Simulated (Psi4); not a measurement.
F₂: frequency calculation (part 1 of 4)

F₂, computed with TPSS/cc-pVTZ, RKS (Psi4 1.11).

The geometry was optimised with TPSS/cc-pVTZ.

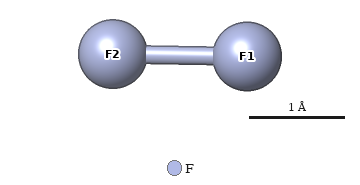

*The structure (ball-and-stick view, seen at a tilt; atoms are numbered from 1 in the order of the input).*

**Input file (run.py)**
```python
import psi4

psi4.set_memory('1600 MB')
psi4.set_num_threads(1)
psi4.core.set_output_file('output.dat', False)

geom = psi4.geometry("""
0 1
F     -0.600831     0.218559    -0.303554
F      0.600831    -0.218559     0.303554
symmetry c1
""")

psi4.set_options(dict(puream=True, scf_type='pk', dft_radial_points=99, dft_spherical_points=590, rotational_symmetry_number=2))

E, wfn = psi4.frequency("tpss/cc-pVTZ", molecule=geom, return_wfn=True)
print('E =', round(E, 9))
print('wavenumbers / cm^-1:', wfn.frequencies().np.round(1))
```

Machine: 1 thread of AMD EPYC (Zen 3), 192 GiB of memory available, shared host.

Launched with:
```bash
python run.py
```

**Log**
```
Psi4 1.11 release

gradient() will perform analytic gradient computation.

   => Loading Basis Set <=

    Name: CC-PVTZ
    Role: ORBITAL
    Keyword: BASIS

         ---------------------------------------------------------
                                   SCF
                              RKS Reference
                        1 Threads,   1525 MiB Core
         ---------------------------------------------------------

  ==> Geometry <==

    Molecular point group: c1
    Full point group: D_inf_h

    Geometry (in Bohr), charge = 0, multiplicity = 1:

       Center              X                  Y                   Z               Mass
    ------------   -----------------  -----------------  -----------------  -----------------
         F           -1.337454860750     0.000000000000     0.000000000000    18.998403162730
         F            1.337454860750    -0.000000000000     0.000000000000    18.998403162730

  Running in c1 symmetry.

  Rotational constants: A = ************  B =      0.88570  C =      0.88570 [cm^-1]
  Rotational constants: A = ************  B =  26552.75398  C =  26552.75398 [MHz]
  Nuclear repulsion =   30.281395797754698

  Charge       = 0
  Multiplicity = 1
  Electrons    = 18
  Nalpha       = 9
  Nbeta        = 9

  ==> Algorithm <==

  SCF Algorithm Type is PK.
  DIIS enabled.
  MOM disabled.
  Fractional occupation disabled.
  Guess Type is SAD.
  Energy threshold   = 1.00e-08
  Density threshold  = 1.00e-08
  Integral threshold = 1.00e-12

  ==> Primary Basis <==

  Basis Set: CC-PVTZ
    Blend: CC-PVTZ
    Number of shells: 20
    Number of basis functions: 60
    Number of Cartesian functions: 70
    Spherical Harmonics?: true
    Max angular momentum: 3

  ==> DFT Potential <==

   => LibXC <=

    Version 7.1.2

   => Composite Functional: TPSS <=

    TPSS Meta-GGA XC Functional

    Deriv               =              1
    GGA                 =           TRUE
    Meta                =           TRUE

    Exchange Hybrid     =          FALSE
    MP2 Hybrid          =          FALSE

   => Exchange Functionals <=

    1.0000   XC_MGGA_X_TPSS

   => Correlation Functionals <=

    1.0000   XC_MGGA_C_TPSS

   => LibXC Density Thresholds  <==

    XC_MGGA_C_TPSS:  1.00E-15
    XC_MGGA_X_TPSS:  1.00E-15

   => Molecular Quadrature <=

    Radial Scheme          =       TREUTLER
    Pruning Scheme         =           NONE
    Nuclear Scheme         =       TREUTLER

    Blocking Scheme        =         OCTREE
    BS radius alpha        =              1
    Pruning alpha          =              1
    Radial Points          =             99
    Spherical Points       =            590
    Total Points           =         110180
    Total Blocks           =            898
    Max Points             =            256
    Max Functions          =             60
    Weights Tolerance      =       1.00E-15

  ==> Integral Setup <==

  Using in-core PK algorithm.
   Calculation information:
      Number of atoms:                   2
      Number of AO shells:              20
      Number of primitives:             52
      Number of atomic orbitals:        70
      Number of basis functions:        60

      Integral cutoff                 1.00e-12
      Number of threads:                 1

  Performing in-core PK
  Using 3350730 doubles for integral storage.
  We computed 22155 shell quartets total.
  Whereas there are 22155 unique shell quartets.

  ==> DiskJK: Disk-Based J/K Matrices <==

    J tasked:                  Yes
    K tasked:                   No
    wK tasked:                  No
    Memory [MiB]:              693
    Schwarz Cutoff:          1E-12

  Cached 100.0% of DFT collocation blocks in 0.441 [GiB].

  Minimum eigenvalue in the overlap matrix is 1.5459215362E-02.
  Reciprocal condition number of the overlap matrix is 4.8299511709E-03.
    Using symmetric orthogonalization.

  ==> Pre-Iterations <==

  SCF Guess: Superposition of Atomic Densities via on-the-fly atomic UHF (no occupation information).

   -------------------------
    Irrep   Nso     Nmo
   -------------------------
     A         60      60
   -------------------------
    Total      60      60
   -------------------------

  ==> Iterations <==

                        Total Energy        Delta E     RMS |[F,P]|

   @RKS iter SAD:  -199.35472645926109   -1.99355e+02   0.00000e+00
   @RKS iter   1:  -199.59652616272044   -2.41800e-01   3.68696e-03 DIIS/ADIIS
   @RKS iter   2:  -199.60170315455733   -5.17699e-03   2.51364e-03 DIIS/ADIIS
   @RKS iter   3:  -199.60699066741751   -5.28751e-03   4.11000e-04 DIIS/ADIIS
   @RKS iter   4:  -199.60712625198951   -1.35585e-04   1.28063e-04 DIIS/ADIIS
   @RKS iter   5:  -199.60714217931633   -1.59273e-05   1.43830e-06 DIIS
   @RKS iter   6:  -199.60714218139745   -2.08112e-09   7.32750e-08 DIIS
   @RKS iter   7:  -199.60714218140330   -5.85487e-12   2.62343e-09 DIIS
  Energy and wave function converged.

  ==> Post-Iterations <==

   Electrons on quadrature grid:
      Ntotal   =   18.0000000578 ; deviation = 5.780e-08

    Orbital Energies [Eh]
    ---------------------

    Doubly Occupied:

       1A    -24.509696     2A    -24.509688     3A     -1.261080
       4A     -1.034151     5A     -0.555949     6A     -0.469726
       7A     -0.469726     8A     -0.345640     9A     -0.345640

    Virtual:

      10A     -0.196723    11A      0.595249    12A      0.638034
      13A      0.638034    14A      0.737158    15A      0.769460
      16A      0.769460    17A      0.882633    18A      1.417808
      19A      1.552773    20A      1.552773    21A      1.756737
      22A      1.756737    23A      1.963707    24A      1.974230
      25A      1.974231    26A      2.426323    27A      2.426323
      28A      2.908473    29A      4.178532    30A      4.316689
      31A      4.316689    32A      4.481480    33A      4.481480
      34A      5.087441    35A      6.380460    36A      6.380460
      37A      6.392672    38A      6.639849    39A      6.639851
      40A      6.807909    41A      6.807909    42A      6.833899
      43A      6.833899    44A      6.907659    45A      6.907660
      46A      7.221101    47A      7.221101    48A      7.515568
      49A      8.036973    50A      8.036973    51A      8.059646
      52A      8.059650    53A      8.209087    54A      8.209091
      55A      8.274580    56A      8.710050    57A      8.710050
      58A      9.257327    59A      9.606674    60A     10.056388

    Final Occupation by Irrep:
              A
    DOCC [     9 ]
    NA   [     9 ]
    NB   [     9 ]

  @RKS Final Energy:  -199.60714218140330

   => Energetics <=

    Nuclear Repulsion Energy =             30.2813957977546977
    One-Electron Energy =                -338.5714303887208416
    Two-Electron Energy =                 129.4713544313500222
    DFT Exchange-Correlation Energy =     -20.7884620217872005
    Empirical Dispersion Energy =           0.0000000000000000
    VV10 Nonlocal Energy =                  0.0000000000000000
    Total Energy =                       -199.6071421814033044

Computation Completed

Properties will be evaluated at   0.000000,   0.000000,   0.000000 [a0]

Properties computed using the SCF density matrix

 Multipole Moments:

 ------------------------------------------------------------------------------------
     Multipole            Electronic (a.u.)      Nuclear  (a.u.)        Total (a.u.)
 ------------------------------------------------------------------------------------

 L = 1.  Multiply by 2.5417464519 to convert [e a0] to [Debye]
 Dipole X            :         -0.0000000            0.0000000           -0.0000000
 Dipole Y            :          0.0000000            0.0000000            0.0000000
 Dipole Z            :         -0.0000000            0.0000000           -0.0000000
 Magnitude           :                                                    0.0000000

 ------------------------------------------------------------------------------------

	total time  =          7 seconds =       0.12 minutes

         ------------------------------------------------------------
                                   SCF GRAD
         ------------------------------------------------------------

  ==> Geometry <==

    Molecular point group: c1
    Full point group: D_inf_h

    Geometry (in Bohr), charge = 0, multiplicity = 1:

       Center              X                  Y                   Z               Mass
    ------------   -----------------  -----------------  -----------------  -----------------
         F           -1.337454860750     0.000000000000     0.000000000000    18.998403162730
         F            1.337454860750    -0.000000000000     0.000000000000    18.998403162730

  Nuclear repulsion =   30.281395797754698

  ==> Basis Set <==

  Basis Set: CC-PVTZ
    Blend: CC-PVTZ
    Number of shells: 20
    Number of basis functions: 60
    Number of Cartesian functions: 70
    Spherical Harmonics?: true
    Max angular momentum: 3

  ==> DirectJKGrad: Integral-Direct SCF Gradients <==

    Gradient:                    1
    J tasked:                  Yes
    K tasked:                   No
    wK tasked:                  No
    Integrals threads:           1
    Schwarz Cutoff:          1E-12

   => Molecular Quadrature <=

    Radial Scheme          =       TREUTLER
    Pruning Scheme         =           NONE
    Nuclear Scheme         =       TREUTLER

    Blocking Scheme        =         OCTREE
    BS radius alpha        =              1
    Pruning alpha          =              1
    Radial Points          =             99
    Spherical Points       =            590
    Total Points           =         110180
    Total Blocks           =            898
    Max Points             =            256
    Max Functions          =             60
    Weights Tolerance      =       1.00E-15

  -Total Gradient:
     Atom            X                  Y                   Z
    ------   -----------------  -----------------  -----------------
       1        0.000007462390    -0.000000000000    -0.000000000000
       2       -0.000007462390     0.000000000000    -0.000000000000

	total time  =          2 seconds =       0.03 minutes

    Psi4 run time: 0:00:09.26

    -----------------------------------------------------------------------
                               Psi4 1.11 release

    h
    h
    h

    -----------------------------------------------------------------------

    Memory:     1.5 GiB
    Threads:    1
                ecpint, einsums, f̶o̶r̶t̶e̶, gauxc, gcp, g̶d̶m̶a̶, geometric, g̶p̶u̶_̶d̶f̶c̶c̶,
                i̶n̶t̶e̶g̶r̶a̶t̶o̶r̶x̶x̶, i̶p̶i̶, libefp, m̶d̶i̶, m̶p̶2̶d̶, m̶r̶c̶c̶, ooo,
                o̶p̶e̶n̶f̶e̶r̶m̶i̶o̶n̶p̶s̶i̶4̶, pcmsolver, p̶s̶i̶4̶f̶o̶c̶k̶c̶i̶, p̶s̶i̶x̶a̶s̶,
                p̶y̶e̶i̶n̶s̶u̶m̶s̶, r̶e̶s̶p̶, s̶i̶m̶i̶n̶t̶, s̶n̶s̶m̶p̶2̶,
                v̶2̶r̶d̶m̶_̶c̶a̶s̶s̶c̶f̶

gradient() will perform analytic gradient computation.

  ==> Geometry <==

    Molecular point group: c1
    Full point group: D_inf_h

    Geometry (in Bohr), charge = 0, multiplicity = 1:

       Center              X                  Y                   Z               Mass
    ------------   -----------------  -----------------  -----------------  -----------------
         F           -1.338266001942     0.000000000000     0.000000000000    18.998403162730
         F            1.338266001942    -0.000000000000     0.000000000000    18.998403162730

  Running in c1 symmetry.

  Rotational constants: A = ************  B =      0.88463  C =      0.88463 [cm^-1]
  Rotational constants: A = ************  B =  26520.57577  C =  26520.57577 [MHz]
  Nuclear repulsion =   30.263041832659280

  Charge       = 0
  Multiplicity = 1
  Electrons    = 18
  Nalpha       = 9
  Nbeta        = 9

  ==> DiskJK: Disk-Based J/K Matrices <==

    J tasked:                  Yes
    K tasked:                   No
    wK tasked:                  No
    Memory [MiB]:              693
    Schwarz Cutoff:          1E-12

  Cached 100.0% of DFT collocation blocks in 0.441 [GiB].

  Minimum eigenvalue in the overlap matrix is 1.5487165950E-02.
  Reciprocal condition number of the overlap matrix is 4.8405178996E-03.
    Using symmetric orthogonalization.

  ==> Iterations <==

                        Total Energy        Delta E     RMS |[F,P]|

   @RKS iter SAD:  -199.35390967057279   -1.99354e+02   0.00000e+00
   @RKS iter   1:  -199.59654799798801   -2.42638e-01   3.68295e-03 DIIS/ADIIS
   @RKS iter   2:  -199.60171135119657   -5.16335e-03   2.51143e-03 DIIS/ADIIS
   @RKS iter   3:  -199.60699033455066   -5.27898e-03   4.10826e-04 DIIS/ADIIS
   @RKS iter   4:  -199.60712579743753   -1.35463e-04   1.27997e-04 DIIS/ADIIS
   @RKS iter   5:  -199.60714171109066   -1.59137e-05   1.43683e-06 DIIS
   @RKS iter   6:  -199.60714171316852   -2.07785e-09   7.32288e-08 DIIS
   @RKS iter   7:  -199.60714171317426   -5.74119e-12   2.62153e-09 DIIS
  Energy and wave function converged.

  ==> Post-Iterations <==

   Electrons on quadrature grid:
      Ntotal   =   18.0000000584 ; deviation = 5.842e-08

    Final Occupation by Irrep:
              A
    DOCC [     9 ]
    NA   [     9 ]
    NB   [     9 ]

  @RKS Final Energy:  -199.60714171317426

   => Energetics <=

    Nuclear Repulsion Energy =             30.2630418326592796
    One-Electron Energy =                -338.5354840144742070
    Two-Electron Energy =                 129.4533318970773053
    DFT Exchange-Correlation Energy =     -20.7880314284366321
    Empirical Dispersion Energy =           0.0000000000000000
    VV10 Nonlocal Energy =                  0.0000000000000000
    Total Energy =                       -199.6071417131742578

Computation Completed

Properties will be evaluated at   0.000000,   0.000000,   0.000000 [a0]

Properties computed using the SCF density matrix

 Multipole Moments:

 ------------------------------------------------------------------------------------
     Multipole            Electronic (a.u.)      Nuclear  (a.u.)        Total (a.u.)
 ------------------------------------------------------------------------------------

 L = 1.  Multiply by 2.5417464519 to convert [e a0] to [Debye]
 Dipole X            :          0.0000000            0.0000000            0.0000000
 Dipole Y            :         -0.0000000            0.0000000           -0.0000000
 Dipole Z            :         -0.0000000            0.0000000           -0.0000000
 Magnitude           :                                                    0.0000000

 ------------------------------------------------------------------------------------

	total time  =          6 seconds =       0.10 minutes

         ------------------------------------------------------------
                                   SCF GRAD
         ------------------------------------------------------------

  ==> Geometry <==

    Molecular point group: c1
    Full point group: D_inf_h

    Geometry (in Bohr), charge = 0, multiplicity = 1:

       Center              X                  Y                   Z               Mass
    ------------   -----------------  -----------------  -----------------  -----------------
         F           -1.338266001942     0.000000000000     0.000000000000    18.998403162730
         F            1.338266001942    -0.000000000000     0.000000000000    18.998403162730

  Nuclear repulsion =   30.263041832659280

   => Molecular Quadrature <=

    Radial Scheme          =       TREUTLER
    Pruning Scheme         =           NONE
    Nuclear Scheme         =       TREUTLER

    Blocking Scheme        =         OCTREE
    BS radius alpha        =              1
    Pruning alpha          =              1
    Radial Points          =             99
    Spherical Points       =            590
    Total Points           =         110180
    Total Blocks           =            898
    Max Points             =            256
    Max Functions          =             60
    Weights Tolerance      =       1.00E-15

  -Total Gradient:
     Atom            X                  Y                   Z
    ------   -----------------  -----------------  -----------------
       1       -0.000586464503    -0.000000000000     0.000000000000
       2        0.000586464503    -0.000000000000     0.000000000000

	total time  =          2 seconds =       0.03 minutes

    Psi4 run time: 0:00:08.30

    -----------------------------------------------------------------------
                               Psi4 1.11 release

    h
    h
    h
```

Run time: the Psi4 run behind this (2 atoms in its input) needed 61 s of wall time on one thread of AMD EPYC 7R43 (Zen 3). The machine was shared with other jobs.
